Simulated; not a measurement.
# What a defect does to tunnelling through Ag/AlN/Ag, part 6 of 6

Aim: how do point defects in the barrier change the conductance of Ag/AlN/Ag? Both electrodes are Ag fcc(001) sqrt2 x sqrt2; the barrier is AlN rock salt(001) sqrt2 x sqrt2 (non-polar). In the first transport cell, after relaxation, the nearest pair of electrode and barrier is Ag–N at 2.57 Å, along the normal, at the lower face and Ag–N at 2.57 Å, along the normal, at the upper one. The defect repeats every 4.2 Å in its plane, so the defects form a dense ordered sheet. All share a net of side 4.15 Å, which strains the lower electrode by +0.0 % and the barrier by +2.0 %, against typed lattice constants near PBE's. The first steps treat the bulk electrodes alone.

PBE DFT, plane waves, PAW files (the session's first sound run).

So far, transmission at the Fermi level (a spin, zone mean): step 4 (the open system: T(E), 48 atoms, inserted clean, spin none) 0.00377; step 5 (conductance on a fine mesh, 48 atoms, inserted clean, spin none) 0.00429; step 7 (transmission over a wide range of energy, inserted N vacancy in the middle, gap …) 0.0425; step 8 (conductance, inserted N vacancy in the middle, gap between the electrodes 11.29 …) 0.0434.

### 10. T(E) of the junction, inserted C on N at the lower face, gap between the electrodes 11.06 Å

This step: PBE DFT, plane waves, PAW files; ballistic transmission by layer matching between semi-infinite leads.

System of this step: Ag/AlN/Ag with C on N at the lower face. The cell holds 48 atoms: 32 Ag, 1 C, 7 N and 8 Al. Cell: a = 4.150 Å, b = 4.150 Å, c = 54.056 Å, α = 90.0°, β = 90.0°, γ = 90.0°. Regions: left electrode, 16 atoms (16 Ag); barrier, 16 atoms (1 C, 7 N and 8 Al); right electrode, 16 atoms (16 Ag). Vacuum lies along c.

A wide window again for the changed junction, to set beside the clean one.

File input.yaml:

```yaml
crystal:
  lattice:
    - [4.15, 0.0, 0.0]
    - [0.0, 4.15, 0.0]
    - [0.0, 0.0, 54.0556890204]
  atoms:
    - { symbol: Ag, position: [0.5, 0.0, 0.1294960831] }
    - { symbol: Ag, position: [0.0, 0.5, 0.1294960831] }
    - { symbol: Ag, position: [0.0, 0.0, 0.1678396066] }
    - { symbol: Ag, position: [0.5, 0.5, 0.1678396066] }
    - { symbol: Ag, position: [0.5, 0.0, 0.20618313] }
    - { symbol: Ag, position: [0.0, 0.5, 0.20618313] }
    - { symbol: Ag, position: [0.0, 0.0, 0.2445266535] }
    - { symbol: Ag, position: [0.5, 0.5, 0.2445266535] }
    - { symbol: Ag, position: [0.5, 0.0, 0.2828701769] }
    - { symbol: Ag, position: [0.0, 0.5, 0.2828701769] }
    - { symbol: Ag, position: [0.0, 0.0, 0.3212137004] }
    - { symbol: Ag, position: [0.5, 0.5, 0.3212137004] }
    - { symbol: Ag, position: [0.5, 0.0, 0.3595572238] }
    - { symbol: Ag, position: [0.0, 0.5, 0.3595572238] }
    - { symbol: Ag, position: [0.0, 0.0, 0.3981901395] }
    - { symbol: Ag, position: [0.5, 0.5, 0.3978012824] }
    - { symbol: C, position: [0.0, 0.0, 0.43971524], spin: 1.0 }
    - { symbol: "N", position: [0.5, 0.5, 0.4440439488] }
    - { symbol: Al, position: [0.5, 0.0, 0.4435724033] }
    - { symbol: Al, position: [0.0, 0.5, 0.4435724033] }
    - { symbol: "N", position: [0.5, 0.0, 0.4813929097] }
    - { symbol: "N", position: [0.0, 0.5, 0.4813929097] }
    - { symbol: Al, position: [0.0, 0.0, 0.4801370258] }
    - { symbol: Al, position: [0.5, 0.5, 0.4804641701] }
    - { symbol: "N", position: [0.0, 0.0, 0.5183963232] }
    - { symbol: "N", position: [0.5, 0.5, 0.5185120128] }
    - { symbol: Al, position: [0.5, 0.0, 0.5178133682] }
    - { symbol: Al, position: [0.0, 0.5, 0.5178133682] }
    - { symbol: "N", position: [0.5, 0.0, 0.5561632888] }
    - { symbol: "N", position: [0.0, 0.5, 0.5561632888] }
    - { symbol: Al, position: [0.0, 0.0, 0.5549195782] }
    - { symbol: Al, position: [0.5, 0.5, 0.5549584082] }
    - { symbol: Ag, position: [0.5, 0.0, 0.6026922723] }
    - { symbol: Ag, position: [0.0, 0.5, 0.6026922723] }
    - { symbol: Ag, position: [0.0, 0.0, 0.6404427762] }
    - { symbol: Ag, position: [0.5, 0.5, 0.6404427762] }
    - { symbol: Ag, position: [0.5, 0.0, 0.6787862996] }
    - { symbol: Ag, position: [0.0, 0.5, 0.6787862996] }
    - { symbol: Ag, position: [0.0, 0.0, 0.7171298231] }
    - { symbol: Ag, position: [0.5, 0.5, 0.7171298231] }
    - { symbol: Ag, position: [0.5, 0.0, 0.7554733465] }
    - { symbol: Ag, position: [0.0, 0.5, 0.7554733465] }
    - { symbol: Ag, position: [0.0, 0.0, 0.79381687] }
    - { symbol: Ag, position: [0.5, 0.5, 0.79381687] }
    - { symbol: Ag, position: [0.5, 0.0, 0.8321603934] }
    - { symbol: Ag, position: [0.0, 0.5, 0.8321603934] }
    - { symbol: Ag, position: [0.0, 0.0, 0.8705039169] }
    - { symbol: Ag, position: [0.5, 0.5, 0.8705039169] }
magnetization:
  spin_polarized: true
kpoints:
  mp_grid: { grid: [8, 8, 1] }
scf:
  occupations: { method: fermi_dirac, width: 0.1 }
  max_iter: 150
hamiltonian:
  xc: pbe
output:
  transmission:
    kmesh: [8, 8]
    e_range: [-2.1, 2.1]
    de: 0.07
    leads: [[6, 8], [40, 42]]
  dos: { projected: true, e_range: [-6, 5], de: 0.05 }
  write_potential: true
  write_density: true
  volumetric_format: npy
```

The run is started by

```
$ dft run input.yaml --threads 8 --pin off --max-ram 40960MiB --backend cuda --events-out ev --progress --plain --runs-dir out
```

Numbers of over 12 decimals in the logs are rounded to 6 here.

The log of the run:

```text
[...]
Crystal: 48 atoms, lattice volume = 930.974 Å³
Basis set: ecut = 420 eV, 18093 PW (Γ)
Bands: 404, of which v1, the nominal top of the filled ones, is band 336 counted from 1 (335 counted from 0)
Symmetry: 8 space group operations
[...]
k-points: 15 of 64
[...]
Starting moments: Σ|m| = 1 μB on 1 of 48 sites
[...]
--- Transmission ---
  basis      : 145 plane waves across, 38 finite elements along
  points     : 15, standing for a mesh of 8 x 8
  on the GPU : 15 up, 15 down of these points
[...]
channels       : 1.828125e0 up, 1.828125e0 down
[...]
slowest decay  : 0.2686 /Å at (0.5000, 0.5000)
[...]
channels       : 1.828125e0 up, 1.828125e0 down
[...]
slowest decay  : 0.2732 /Å at (0.5000, 0.5000)
  junction   : crystal 0 to crystal 1, 13.56 to 39.10 Å
    transmission   : 5.074863e-3 up, 5.074939e-3 down
[...]
[key lines of the parts left out:]
SCF converged after 16 iterations
```

Wall time 45 s (1 × NVIDIA GB200 with 8 threads of Arm Neoverse V2, shared host); peak memory 6.3 GiB.

At the Fermi level the transmission is 0.0051 (up) and 0.0051 (down), as a zone mean for one spin on this coarse mesh. At the Fermi level the layers of this cell's barrier hold from 0.013 to 0.098 states an eV and atom. In the worse lead the potential repeats within 17 meV, which the program lets pass.

### 11. Conductance on a fine mesh, inserted C on N at the lower face, gap between the electrodes 11.06 Å

The conductance of the changed junction, on the mesh and energies of the first conductance run.

input.yaml: that of step 10 with these lines changed.

```diff
@@ -65,9 +65,5 @@
   transmission:
-    kmesh: [8, 8]
-    e_range: [-2.1, 2.1]
-    de: 0.07
+    kmesh: [14, 14]
+    e_range: [-0.26, 0.27]
+    de: 0.0375
     leads: [[6, 8], [40, 42]]
-  dos: { projected: true, e_range: [-6, 5], de: 0.05 }
-  write_potential: true
-  write_density: true
-  volumetric_format: npy
```

The log of the run:

```text
[...]
Crystal: 48 atoms, lattice volume = 930.974 Å³
Basis set: ecut = 420 eV, 18093 PW (Γ)
Bands: 404, of which v1, the nominal top of the filled ones, is band 336 counted from 1 (335 counted from 0)
Symmetry: 8 space group operations
[...]
k-points: 15 of 64
[...]
Starting moments: Σ|m| = 1 μB on 1 of 48 sites
[...]
filled         : 2.8 meV over the level at which it is neutral
    channels       : 1.862245e0 up, 1.862245e0 down
[...]
slowest decay  : 0.2692 /Å at (0.5000, 0.5000)
[...]
filled         : 18.3 meV over the level at which it is neutral
    channels       : 1.862245e0 up, 1.862245e0 down
[...]
slowest decay  : 0.2737 /Å at (0.5000, 0.5000)
  junction   : crystal 0 to crystal 1, 13.56 to 39.10 Å
    transmission   : 5.048031e-3 up, 5.048097e-3 down
[...]
resistance     : 4.3056e-1 Ω µm² beyond half of each lead's own
[key lines of the parts left out:]
SCF converged after 16 iterations
```

Run time: 45 s. Hardware: 1 × NVIDIA GB200 with 8 threads; peak memory 2 GiB.

G = 2.3e12 S/m² (1/G = 0.432 Ω µm²), 1.2 times the clean junction, a change inside the error estimates. The largest error estimate is 16 %, from the mesh across the current. In the worse lead the potential repeats within 17 meV, which the program lets pass, though it still puts 5.8 % of error on the junction's conductance through them.

### 12. The runs side by side

This step: Conductance with and without a point defect in the barrier.

No new run: the results side by side.

The runs:

```csv
level,run,G (S/m²),resistance beyond half of each lead's own (Ω µm²),core seconds
clean,converged,1.94e12,0.514,117.7
N vacancy in the middle,converged,1.95e13,0.05019,133.9
C on N at the lower face,converged,2.32e12,0.4306,288.3
```

### 13. A check of the settings

This step: PBE DFT, plane waves, PAW files; ballistic transmission by layer matching between semi-infinite leads; changed: scf.max_iter = 1.

System of this step: Ag/AlN/Ag. The cell holds 48 atoms: 32 Ag, 8 N and 8 Al. Its edges and angles: a = 4.150 Å, b = 4.150 Å, c = 54.130 Å, α = 90.0°, β = 90.0°, γ = 90.0°. Regions: left electrode, 16 atoms (16 Ag); barrier, 16 atoms (8 N and 8 Al); right electrode, 16 atoms (16 Ag). Vacuum lies along c.

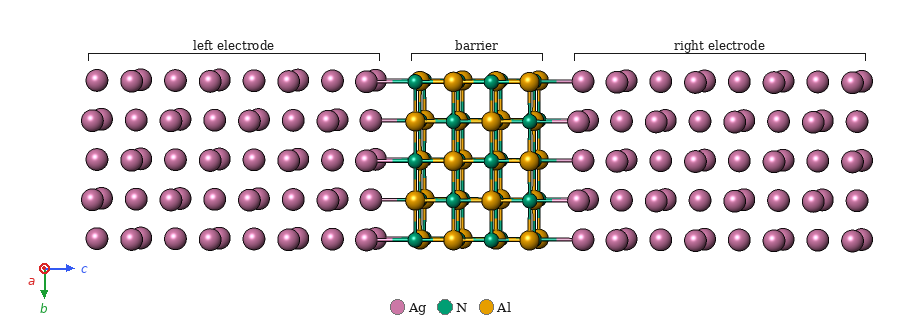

The cell of this step (silver pink, nitrogen teal, aluminium orange). 1×2×1 cells are drawn. Some periodic images of atoms are drawn too.

File input.yaml:

```yaml
crystal:
  lattice:
    - [4.15, 0.0, 0.0]
    - [0.0, 4.15, 0.0]
    - [0.0, 0.0, 54.1300951024]
  atoms:
    - { symbol: Ag, position: [0.5, 0.0, 0.1293180806] }
    - { symbol: Ag, position: [0.0, 0.5, 0.1293180806] }
    - { symbol: Ag, position: [0.0, 0.0, 0.1676088978] }
    - { symbol: Ag, position: [0.5, 0.5, 0.1676088978] }
    - { symbol: Ag, position: [0.5, 0.0, 0.2058997151] }
    - { symbol: Ag, position: [0.0, 0.5, 0.2058997151] }
    - { symbol: Ag, position: [0.0, 0.0, 0.2441905323] }
    - { symbol: Ag, position: [0.5, 0.5, 0.2441905323] }
    - { symbol: Ag, position: [0.5, 0.0, 0.2824813496] }
    - { symbol: Ag, position: [0.0, 0.5, 0.2824813496] }
    - { symbol: Ag, position: [0.0, 0.0, 0.3207721668] }
    - { symbol: Ag, position: [0.5, 0.5, 0.3207721668] }
    - { symbol: Ag, position: [0.5, 0.0, 0.3590629841] }
    - { symbol: Ag, position: [0.0, 0.5, 0.3590629841] }
    - { symbol: Ag, position: [0.0, 0.0, 0.3966064447] }
    - { symbol: Ag, position: [0.5, 0.5, 0.3966064447] }
    - { symbol: "N", position: [0.0, 0.0, 0.4441088598] }
    - { symbol: "N", position: [0.5, 0.5, 0.4441088598] }
    - { symbol: Al, position: [0.5, 0.0, 0.4443300751] }
    - { symbol: Al, position: [0.0, 0.5, 0.4443300751] }
    - { symbol: "N", position: [0.5, 0.0, 0.48146297] }
    - { symbol: "N", position: [0.0, 0.5, 0.48146297] }
    - { symbol: Al, position: [0.0, 0.0, 0.4814576112] }
    - { symbol: Al, position: [0.5, 0.5, 0.4814576112] }
    - { symbol: "N", position: [0.0, 0.0, 0.5185370268] }
    - { symbol: "N", position: [0.5, 0.5, 0.5185370268] }
    - { symbol: Al, position: [0.5, 0.0, 0.5185423856] }
    - { symbol: Al, position: [0.0, 0.5, 0.5185423856] }
    - { symbol: "N", position: [0.5, 0.0, 0.555891127] }
    - { symbol: "N", position: [0.0, 0.5, 0.555891127] }
    - { symbol: Al, position: [0.0, 0.0, 0.5556699308] }
    - { symbol: Al, position: [0.5, 0.5, 0.5556699308] }
    - { symbol: Ag, position: [0.5, 0.0, 0.6033935542] }
    - { symbol: Ag, position: [0.0, 0.5, 0.6033935542] }
    - { symbol: Ag, position: [0.0, 0.0, 0.6409370159] }
    - { symbol: Ag, position: [0.5, 0.5, 0.6409370159] }
    - { symbol: Ag, position: [0.5, 0.0, 0.6792278332] }
    - { symbol: Ag, position: [0.0, 0.5, 0.6792278332] }
    - { symbol: Ag, position: [0.0, 0.0, 0.7175186504] }
    - { symbol: Ag, position: [0.5, 0.5, 0.7175186504] }
    - { symbol: Ag, position: [0.5, 0.0, 0.7558094677] }
    - { symbol: Ag, position: [0.0, 0.5, 0.7558094677] }
    - { symbol: Ag, position: [0.0, 0.0, 0.7941002849] }
    - { symbol: Ag, position: [0.5, 0.5, 0.7941002849] }
    - { symbol: Ag, position: [0.5, 0.0, 0.8323911022] }
    - { symbol: Ag, position: [0.0, 0.5, 0.8323911022] }
    - { symbol: Ag, position: [0.0, 0.0, 0.8706819194] }
    - { symbol: Ag, position: [0.5, 0.5, 0.8706819194] }
kpoints:
  mp_grid: { grid: [8, 8, 1] }
scf:
  occupations: { method: fermi_dirac, width: 0.1 }
  max_iter: 1
hamiltonian:
  xc: pbe
output:
  transmission:
    kmesh: [8, 8]
    e_range: [-2.1, 2.1]
    de: 0.07
    leads: [[6, 8], [40, 42]]
  dos: { projected: true, e_range: [-6, 5], de: 0.05 }
  write_potential: true
  write_density: true
  volumetric_format: npy
```

The log of the run:

```text
Engine: dft, aarch64-unknown-linux-gnu
Pseudopotentials: kind: paw
Pseudopotential: Ag, paw, valence charge 19, recommended cutoff 420 eV (normal), Ag.paw
Pseudopotential: N, paw, valence charge 5, recommended cutoff 420 eV (normal), N.paw
Pseudopotential: Al, paw, valence charge 3, recommended cutoff 420 eV (normal), Al.paw
Functional definition: PBE
  parameter kappa = 0.804
  parameter beta = 0.066725
  exchange = pbe_x(kappa = kappa, mu = beta*pi^2/3)
  correlation = pbe_c(beta = beta)
device memory: the entry about to start is reckoned to put 29.0 GiB on a device that reports 182.5 GiB free
GPU FFT provider: cuFFT
GPU libraries: cuBLAS 13.8.1, cuFFT 12.4.0, cuSOLVER 12.3.2
GPU matrix products: emulated (plane waves: as basis.precision tells), large ones in fixed point in workspaces of 1.00 GiB
Crystal: 48 atoms, lattice volume = 932.256 Å³
Basis set: ecut = 420 eV, 18093 PW (Γ)
Bands: 404, of which v1, the nominal top of the filled ones, is band 336 counted from 1 (335 counted from 0)
Symmetry: 32 space group operations
Space group: P4/nmm (ITA 129), of the structure as read, at distance tolerance 9.8e-5 Å
k-points: 15 of 64
Non-local potential: Ag, projectors of the file, l = 0: 3, l = 1: 2, l = 2: 2, l = 3: 1
Non-local potential: N, projectors of the file, l = 0: 2, l = 1: 2, l = 2: 1
Non-local potential: Al, projectors of the file, l = 0: 2, l = 1: 2, l = 2: 1
PAW form: soft (Blöchl's): semilocal exchange-correlation on the pseudo side does not see the compensation charge
PAW one-centre angular grid: Ag, 590 points (default); XC on 64 Gauss nodes
PAW one-centre angular grid: N, 110 points (default); XC on 64 Gauss nodes
PAW one-centre angular grid: Al, 110 points (default); XC on 64 Gauss nodes
Initial density: superposition of atomic densities (neutral atoms: chi_scale 0, normalization atom), corrected by the library's trained network
Initial wavefunctions: pseudopotential atomic-orbital guess
GPU buffer pool allocated for 337500 grid points (all kernels)
GPU transforms: local potential and band sums: pruned to the plane-wave sphere, on 27×27×375
Functional: x = pbe(κ = 0.804, μ = 0.219515), c = pbe(β = 0.066725)
SCF iter   1: F=—  HF=-250283.281958 eV  |F-HF|=—  |Δ(HF+E_count)|=         —  Δρ=2.46e-3  dr2=1.70e0  ethr=1.77e-3  ⟨swp⟩=10.5  Hψ=66421  notcnv=0
preconditioner: auto → LDOS  [metal: Δε(μ)=0.072 eV  Ē_g=9.784 eV  σ=0.100 eV  W_gap=0.18  n_scr=292 (ndim 8)  ℏωp=24.8 eV  f_vac=0.209  D(μ)=11.39/eV (n_scr^D=24)  β→1.0]
Error: did not converge after 1 iterations: dr2 = 1.70e0 (threshold 1.00e-7), under the density mixer `msr1`, which `scf.mixing.algorithm: auto` chose by the deck's other keys (type `scf.mixing.algorithm: msr1` to keep it); raise `scf.max_iter`, which need not help a stalled SCF, or adjust the mixing (`scf.mixing`) or, under a smearing, its width (`scf.occupations.width`, in either direction: another width is another result); this SCF holds its density and magnetisation to the symmetry operations that it keeps, and cannot end on a state that breaks one of them: if the state sought breaks one, re-run with `crystal.symmetry.detect: [rest of the remark cut]
```

The job ended after 2.1 s (1 × NVIDIA GB200 with 8 threads; peak memory 1.5 GiB).

No converged result was reached; the numbers in the log don't describe the system.

The program's message: “Error: did not converge after 1 iterations: dr2 = 1.70e0 (threshold 1.00e-7), under the density mixer `msr1`, which `scf.mixing.algorithm: auto` chose by the deck's other keys (type `scf.mixing.algori …”

The fault put into the input: too few SCF iterations (scf.max_iter = 1).

### 14. Summary of results

* conductance, clean: 1.9e12 S/m²
* conductance, N vacancy in the middle: 1.9e13 S/m²
* conductance, C on N at the lower face: 2.3e12 S/m²

What this shows: With N vacancy in the middle the conductance is 10 times that of the clean junction. With C on N at the lower face the conductance is 1.2 times that of the clean junction, a change inside the error estimates. The program's largest error estimate on these conductances is 36 %, from the mesh across the current, in the run that gave 1.9e12 S/m². No spin-orbit coupling, phonons, disorder or image charges enter; the interfaces are ordered, one cell wide and lattice-matched by strain. Semilocal gaps are too small, which can bring a band edge of the barrier nearer to the Fermi level than it is. One defect in so small a cell is a dense ordered array, not an isolated defect.

[Logs are printed without paths, hosts, clocks, repeated set-up lines and the standing remarks that a program may print on its own settings, such as how far it seeks lower states.]

[Hosts, paths, dates, database ids (printed as entryN), source tags and the programs' standing remarks are cut or masked in the printed files.]
